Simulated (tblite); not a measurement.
Run report: C6H7NS, geometry relaxation

The run: geometry relaxation of C6H7NS. Method and program: GFN2-xTB geometry optimisation, gas phase (tblite 0.8.0).

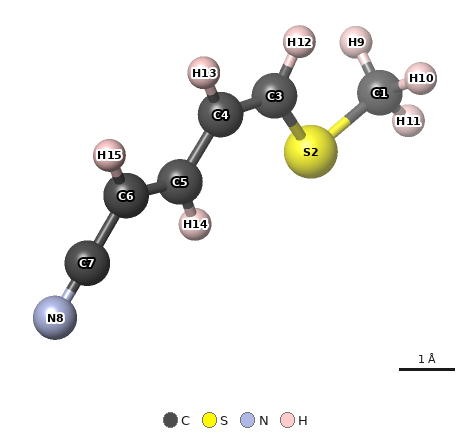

**Figure 1.** The structure as given in the input (ball-and-stick view, seen at a tilt; atoms are numbered from 1 in the order of the input). Bond lengths as drawn: C–C 1.33 to 1.44 Å, C–H 1.09 to 1.11 Å, C–N 1.16 Å and C–S 1.74 to 1.80 Å.

Results in brief:

```csv
quantity,value
outcome,converged
total energy,−611.9336 eV
hardware,"1 CPU thread, shared host"
peak memory,0.75 GiB
```

The input:
```
{"job": {"xc": "GFN2-xTB", "basis": "xTB", "kind": "relax"}, "charge": 0, "multiplicity": 1}
C     -2.641200    -1.681100    -1.370700
S     -1.019900    -0.903000    -1.366100
C     -0.942400    -0.324200     0.274400
C      0.080400     0.355100     0.800500
C      1.325100     0.707300     0.167700
C      2.300600     1.380700     0.780900
C      3.519000     1.727800     0.122800
N      4.518300     2.015600    -0.393800
H     -2.696700    -2.483300    -0.626800
H     -3.429100    -0.938000    -1.151800
H     -2.842800    -2.107400    -2.359600
H     -1.819500    -0.512100     0.905800
H     -0.027500     0.656600     1.859600
H      1.463800     0.414500    -0.883000
H      2.207400     1.699600     1.819900
```

The first line tells a small driver script what to run in tblite; the rest is the geometry in Å.

Command:
```bash
OMP_NUM_THREADS=1 python <driver script> task.json out
```

Output:
```
step      E/eV     max force
  0    -611.84142    1.653
  1    -611.85954    3.396
  2    -611.88473    1.642
  3    -611.90799    0.527
  4    -611.91474    0.220
  5    -611.91865    0.178
  6    -611.92252    0.139
  7    -611.92419    0.110
  8    -611.92594    0.095
  9    -611.92682    0.073
 10    -611.92737    0.067
 11    -611.92779    0.069
 12    -611.92832    0.071
 13    -611.92886    0.066
 14    -611.92933    0.063
 15    -611.92983    0.056
 16    -611.93038    0.053
 17    -611.93086    0.051
 18    -611.93115    0.037
 19    -611.93115    0.037
 20    -611.93124    0.055
 21    -611.93136    0.113
 22    -611.93145    0.062
 23    -611.93151    0.028
 24    -611.93157    0.025
 25    -611.93162    0.031
 26    -611.93167    0.028
 27    -611.93173    0.022
 28    -611.93181    0.023
 29    -611.93189    0.033
 30    -611.93200    0.037
 31    -611.93218    0.037
 32    -611.93241    0.039
 33    -611.93265    0.036
 34    -611.93282    0.036
 35    -611.93295    0.034
 36    -611.93310    0.030
 37    -611.93324    0.029
 38    -611.93334    0.018
 39    -611.93338    0.012
 40    -611.93340    0.012
 41    -611.93343    0.012
 42    -611.93345    0.012
 43    -611.93347    0.010
 44    -611.93349    0.011
 45    -611.93351    0.011
 46    -611.93353    0.012
 47    -611.93355    0.010
 48    -611.93356    0.007
 49    -611.93357    0.006
 50    -611.93357    0.005
 51    -611.93357    0.004
 52    -611.93358    0.004
 53    -611.93358    0.004
```

Trajectory as extended XYZ (Å, eV, eV/Å), 12 frames, from step=0 to step=53:
```
15
Properties=species:S:1:pos:R:3:forces:R:3 step=0 energy=-611.84142
C    -2.6412   -1.6811   -1.3707   -1.0030  -0.1380   0.1480
S    -1.0199   -0.9030   -1.3661    0.1970   0.0430  -0.0250
C    -0.9424   -0.3242    0.2744   -0.5630  -0.1150   0.1170
C     0.0804    0.3551    0.8005    0.5870   0.4110   0.8500
C     1.3251    0.7073    0.1677   -0.6730  -0.4690  -0.7280
C     2.3006    1.3807    0.7809    1.1090   0.5560   0.0620
C     3.5190    1.7278    0.1228    0.5670   0.1630  -0.1930
N     4.5183    2.0156   -0.3938   -1.4310  -0.4080   0.7200
H    -2.6967   -2.4833   -0.6268    0.1420   0.1780  -0.1500
H    -3.4291   -0.9380   -1.1518    0.4190  -0.2470  -0.0980
H    -2.8428   -2.1074   -2.3596    0.2630   0.1810   0.2290
H    -1.8195   -0.5121    0.9058    0.3310  -0.0450  -0.5150
H    -0.0275    0.6566    1.8596    0.1350  -0.1190  -0.6290
H     1.4638    0.4145   -0.8830   -0.1800   0.0570   0.4730
H     2.2074    1.6996    1.8199    0.0990  -0.0470  -0.2600
15
Properties=species:S:1:pos:R:3:forces:R:3 step=4 energy=-611.91474
C    -2.6634   -1.6857   -1.3665   -0.0120   0.0210   0.0590
S    -1.0187   -0.9030   -1.3629   -0.0380  -0.0240   0.0400
C    -0.9425   -0.3184    0.2774    0.0530   0.0600  -0.0470
C     0.0912    0.3577    0.8118    0.0670  -0.0060   0.0470
C     1.3193    0.7064    0.1625   -0.0240   0.0060  -0.0260
C     2.3118    1.3848    0.7758   -0.0260  -0.0120  -0.0290
C     3.5123    1.7260    0.1305   -0.1810  -0.0570   0.1110
N     4.4991    2.0101   -0.3849   -0.0150  -0.0020   0.0040
H    -2.6919   -2.4802   -0.6287    0.0300  -0.0360   0.0470
H    -3.4214   -0.9399   -1.1531   -0.0250   0.0620   0.0180
H    -2.8331   -2.1016   -2.3546    0.1070   0.0430  -0.0110
H    -1.8138   -0.5163    0.8884    0.0300  -0.0620  -0.1980
H    -0.0211    0.6566    1.8475    0.1000   0.0500  -0.0100
H     1.4549    0.4131   -0.8726   -0.1360  -0.0500   0.0520
H     2.2130    1.6984    1.8093    0.0680   0.0090  -0.0570
15
Properties=species:S:1:pos:R:3:forces:R:3 step=9 energy=-611.92682
C    -2.6639   -1.6816   -1.3551    0.0410   0.0170  -0.0020
S    -1.0168   -0.9056   -1.3639    0.0500   0.0200  -0.0230
C    -0.9341   -0.3107    0.2689   -0.0180  -0.0260   0.0170
C     0.0951    0.3567    0.8190   -0.0140   0.0240   0.0060
C     1.3131    0.7049    0.1610   -0.0470  -0.0450  -0.0290
C     2.3029    1.3817    0.7742    0.0630   0.0310   0.0200
C     3.5006    1.7211    0.1343    0.0350   0.0090  -0.0500
N     4.4884    2.0074   -0.3788   -0.0230  -0.0090   0.0150
H    -2.6888   -2.4829   -0.6213   -0.0030   0.0440  -0.0030
H    -3.4240   -0.9324   -1.1484    0.0380  -0.0260   0.0180
H    -2.8114   -2.0904   -2.3506    0.0040   0.0140   0.0280
H    -1.8130   -0.5285    0.8538   -0.0480  -0.0120   0.0030
H    -0.0017    0.6671    1.8521   -0.0170  -0.0170   0.0010
H     1.4276    0.4003   -0.8724   -0.0280   0.0010   0.0270
H     2.2218    1.7009    1.8069   -0.0330  -0.0260  -0.0290
15
Properties=species:S:1:pos:R:3:forces:R:3 step=14 energy=-611.92933
C    -2.6499   -1.6749   -1.3531   -0.0170  -0.0070  -0.0030
S    -1.0038   -0.9001   -1.3654   -0.0060  -0.0050   0.0130
C    -0.9362   -0.3142    0.2714   -0.0010   0.0190  -0.0020
C     0.0893    0.3589    0.8227   -0.0200  -0.0330   0.0220
C     1.3073    0.7016    0.1624   -0.0150   0.0050  -0.0070
C     2.3026    1.3787    0.7684   -0.0360  -0.0170  -0.0180
C     3.4990    1.7194    0.1271   -0.0070  -0.0130   0.0020
N     4.4893    2.0071   -0.3797    0.0090   0.0030  -0.0170
H    -2.6841   -2.4726   -0.6172    0.0600  -0.0110   0.0130
H    -3.4129   -0.9319   -1.1413    0.0280   0.0560  -0.0070
H    -2.8041   -2.0848   -2.3455    0.0060  -0.0050  -0.0180
H    -1.8243   -0.5347    0.8435    0.0200   0.0100   0.0120
H    -0.0039    0.6654    1.8559   -0.0350   0.0040   0.0360
H     1.4119    0.3950   -0.8692    0.0010  -0.0160  -0.0450
H     2.2153    1.6952    1.7999    0.0110   0.0100   0.0170
15
Properties=species:S:1:pos:R:3:forces:R:3 step=19 energy=-611.93115
C    -2.6399   -1.6701   -1.3521    0.0130   0.0080   0.0030
S    -0.9940   -0.8964   -1.3633    0.0080  -0.0060  -0.0260
C    -0.9397   -0.3134    0.2739   -0.0120  -0.0080  -0.0040
C     0.0836    0.3558    0.8314    0.0080   0.0190  -0.0060
C     1.2975    0.6984    0.1609    0.0030  -0.0190   0.0020
C     2.2973    1.3738    0.7600    0.0090   0.0120   0.0200
C     3.4958    1.7147    0.1207   -0.0150  -0.0080  -0.0180
N     4.4872    2.0058   -0.3825   -0.0330  -0.0150   0.0050
H    -2.6646   -2.4647   -0.6115    0.0090  -0.0010  -0.0200
H    -3.3945   -0.9186   -1.1368    0.0080  -0.0040  -0.0190
H    -2.7965   -2.0812   -2.3445   -0.0040   0.0050   0.0200
H    -1.8307   -0.5379    0.8384    0.0000   0.0090   0.0360
H    -0.0152    0.6632    1.8649    0.0080  -0.0010  -0.0090
H     1.3969    0.3878   -0.8719   -0.0190   0.0010   0.0130
H     2.2124    1.6907    1.7924    0.0170   0.0070   0.0020
15
Properties=species:S:1:pos:R:3:forces:R:3 step=24 energy=-611.93157
C    -2.6382   -1.6693   -1.3524   -0.0030  -0.0030  -0.0060
S    -0.9928   -0.8964   -1.3643    0.0020   0.0010   0.0010
C    -0.9403   -0.3136    0.2736    0.0040   0.0050   0.0060
C     0.0828    0.3566    0.8305    0.0000  -0.0030   0.0050
C     1.2975    0.6971    0.1621    0.0020   0.0080   0.0040
C     2.2965    1.3739    0.7616   -0.0040  -0.0030   0.0000
C     3.4930    1.7135    0.1191    0.0030  -0.0020  -0.0060
N     4.4847    2.0041   -0.3837   -0.0200  -0.0110  -0.0090
H    -2.6629   -2.4651   -0.6135    0.0070   0.0040  -0.0030
H    -3.3934   -0.9182   -1.1390    0.0080   0.0020  -0.0030
H    -2.7971   -2.0811   -2.3435    0.0040   0.0000  -0.0070
H    -1.8294   -0.5364    0.8423   -0.0030   0.0010   0.0070
H    -0.0143    0.6633    1.8639   -0.0040   0.0030   0.0070
H     1.3948    0.3876   -0.8708   -0.0010  -0.0010   0.0030
H     2.2148    1.6921    1.7938    0.0050   0.0010   0.0000
15
Properties=species:S:1:pos:R:3:forces:R:3 step=28 energy=-611.93181
C    -2.6365   -1.6694   -1.3552    0.0120   0.0050   0.0010
S    -0.9911   -0.8956   -1.3630    0.0010   0.0010  -0.0010
C    -0.9411   -0.3130    0.2754    0.0000  -0.0020   0.0100
C     0.0821    0.3565    0.8327   -0.0060   0.0080   0.0060
C     1.2958    0.6978    0.1642   -0.0010  -0.0080   0.0020
C     2.2951    1.3733    0.7637    0.0130   0.0110   0.0020
C     3.4894    1.7110    0.1170    0.0050  -0.0010  -0.0050
N     4.4789    1.9995   -0.3909    0.0070  -0.0030  -0.0200
H    -2.6589   -2.4647   -0.6158   -0.0090   0.0010  -0.0020
H    -3.3900   -0.9168   -1.1418   -0.0030  -0.0070   0.0010
H    -2.7961   -2.0815   -2.3462    0.0130   0.0060   0.0000
H    -1.8283   -0.5346    0.8472   -0.0180  -0.0100  -0.0100
H    -0.0151    0.6645    1.8656   -0.0060   0.0010   0.0140
H     1.3928    0.3871   -0.8685    0.0020   0.0060   0.0070
H     2.2186    1.6938    1.7956   -0.0110  -0.0080  -0.0030
15
Properties=species:S:1:pos:R:3:forces:R:3 step=33 energy=-611.93265
C    -2.6258   -1.6674   -1.3635   -0.0050   0.0060   0.0200
S    -0.9829   -0.8898   -1.3551    0.0170   0.0090   0.0160
C    -0.9442   -0.3121    0.2871    0.0040   0.0080  -0.0140
C     0.0764    0.3606    0.8468   -0.0030  -0.0110  -0.0050
C     1.2910    0.6994    0.1761   -0.0040   0.0060   0.0120
C     2.2956    1.3747    0.7681   -0.0110  -0.0180  -0.0020
C     3.4843    1.7035    0.1053   -0.0050   0.0040  -0.0150
N     4.4629    1.9813   -0.4293   -0.0140  -0.0070   0.0140
H    -2.6520   -2.4629   -0.6248   -0.0070  -0.0180  -0.0050
H    -3.3809   -0.9167   -1.1504   -0.0170   0.0020  -0.0100
H    -2.7809   -2.0778   -2.3564    0.0270   0.0170   0.0160
H    -1.8359   -0.5368    0.8524    0.0160   0.0000  -0.0170
H    -0.0229    0.6688    1.8803    0.0060  -0.0050  -0.0190
H     1.3879    0.3889   -0.8568   -0.0230  -0.0060   0.0070
H     2.2230    1.6942    1.8001    0.0180   0.0130   0.0030
15
Properties=species:S:1:pos:R:3:forces:R:3 step=38 energy=-611.93334
C    -2.6169   -1.6639   -1.3655    0.0030  -0.0030  -0.0070
S    -0.9744   -0.8851   -1.3475   -0.0110  -0.0080  -0.0080
C    -0.9458   -0.3091    0.2935   -0.0020  -0.0060   0.0020
C     0.0725    0.3622    0.8579   -0.0040   0.0070   0.0080
C     1.2854    0.7008    0.1869   -0.0020  -0.0100  -0.0040
C     2.2948    1.3733    0.7726   -0.0010   0.0110  -0.0050
C     3.4753    1.6966    0.0932    0.0060  -0.0050   0.0000
N     4.4473    1.9650   -0.4577    0.0060   0.0060   0.0040
H    -2.6480   -2.4655   -0.6333   -0.0040   0.0080   0.0050
H    -3.3774   -0.9162   -1.1597    0.0040  -0.0050   0.0080
H    -2.7601   -2.0699   -2.3614    0.0090   0.0010  -0.0110
H    -1.8388   -0.5381    0.8535   -0.0050   0.0030   0.0020
H    -0.0282    0.6713    1.8897   -0.0020  -0.0010   0.0180
H     1.3766    0.3883   -0.8456   -0.0070  -0.0030  -0.0090
H     2.2332    1.6984    1.8035    0.0100   0.0030  -0.0020
15
Properties=species:S:1:pos:R:3:forces:R:3 step=43 energy=-611.93347
C    -2.6153   -1.6639   -1.3671    0.0010   0.0000  -0.0010
S    -0.9735   -0.8848   -1.3463    0.0030   0.0020   0.0060
C    -0.9463   -0.3094    0.2954   -0.0030   0.0040   0.0060
C     0.0708    0.3631    0.8611    0.0060  -0.0050   0.0020
C     1.2839    0.7001    0.1888   -0.0020   0.0080   0.0000
C     2.2942    1.3742    0.7716    0.0060  -0.0060  -0.0030
C     3.4748    1.6947    0.0905   -0.0010   0.0030  -0.0040
N     4.4461    1.9633   -0.4615    0.0040   0.0010   0.0060
H    -2.6483   -2.4648   -0.6342    0.0020  -0.0030  -0.0040
H    -3.3763   -0.9171   -1.1603    0.0000   0.0010  -0.0060
H    -2.7544   -2.0682   -2.3643   -0.0040  -0.0020   0.0010
H    -1.8404   -0.5376    0.8538   -0.0050   0.0000   0.0030
H    -0.0295    0.6711    1.8938   -0.0020  -0.0030  -0.0030
H     1.3725    0.3876   -0.8444   -0.0040   0.0000   0.0070
H     2.2373    1.6998    1.8029   -0.0010  -0.0010  -0.0100
15
Properties=species:S:1:pos:R:3:forces:R:3 step=48 energy=-611.93356
C    -2.6133   -1.6638   -1.3688   -0.0020   0.0000   0.0020
S    -0.9720   -0.8838   -1.3432   -0.0010   0.0000   0.0010
C    -0.9478   -0.3087    0.2988    0.0000   0.0010   0.0000
C     0.0698    0.3628    0.8647   -0.0030   0.0020   0.0020
C     1.2817    0.7007    0.1905    0.0010  -0.0070  -0.0010
C     2.2949    1.3736    0.7694   -0.0040   0.0010  -0.0020
C     3.4745    1.6937    0.0865    0.0010   0.0000   0.0010
N     4.4472    1.9626   -0.4628    0.0030   0.0010  -0.0010
H    -2.6478   -2.4653   -0.6367    0.0020  -0.0040  -0.0020
H    -3.3749   -0.9174   -1.1629   -0.0010   0.0030  -0.0050
H    -2.7511   -2.0676   -2.3665    0.0020   0.0010   0.0020
H    -1.8430   -0.5367    0.8560    0.0030   0.0000   0.0020
H    -0.0308    0.6700    1.8973    0.0030   0.0030   0.0050
H     1.3672    0.3868   -0.8422   -0.0010  -0.0010  -0.0070
H     2.2410    1.7011    1.7999   -0.0020   0.0000   0.0030
15
Properties=species:S:1:pos:R:3:forces:R:3 step=53 energy=-611.93358
C    -2.6134   -1.6637   -1.3687    0.0020   0.0000  -0.0020
S    -0.9720   -0.8836   -1.3425   -0.0020   0.0000   0.0000
C    -0.9481   -0.3083    0.2995   -0.0010  -0.0010   0.0020
C     0.0697    0.3631    0.8653    0.0020  -0.0010   0.0000
C     1.2815    0.6999    0.1903   -0.0010   0.0030  -0.0020
C     2.2946    1.3736    0.7686    0.0020  -0.0010   0.0010
C     3.4746    1.6937    0.0861    0.0000   0.0000   0.0000
N     4.4478    1.9628   -0.4621   -0.0010  -0.0010   0.0010
H    -2.6475   -2.4661   -0.6375   -0.0020   0.0030   0.0000
H    -3.3752   -0.9171   -1.1641    0.0000  -0.0030   0.0010
H    -2.7504   -2.0674   -2.3666    0.0020   0.0000  -0.0020
H    -1.8430   -0.5365    0.8569   -0.0010   0.0000   0.0020
H    -0.0301    0.6703    1.8982    0.0020   0.0020  -0.0010
H     1.3661    0.3864   -0.8428    0.0000  -0.0010   0.0000
H     2.2410    1.7011    1.7993   -0.0030  -0.0010  -0.0010
```

Cost: the GFN2-xTB geometry optimisation behind this (15 atoms in its input) needed 0.34 s of wall time on one thread of Intel Xeon at 2.8 GHz. The machine was shared with other jobs, which can slow a run.
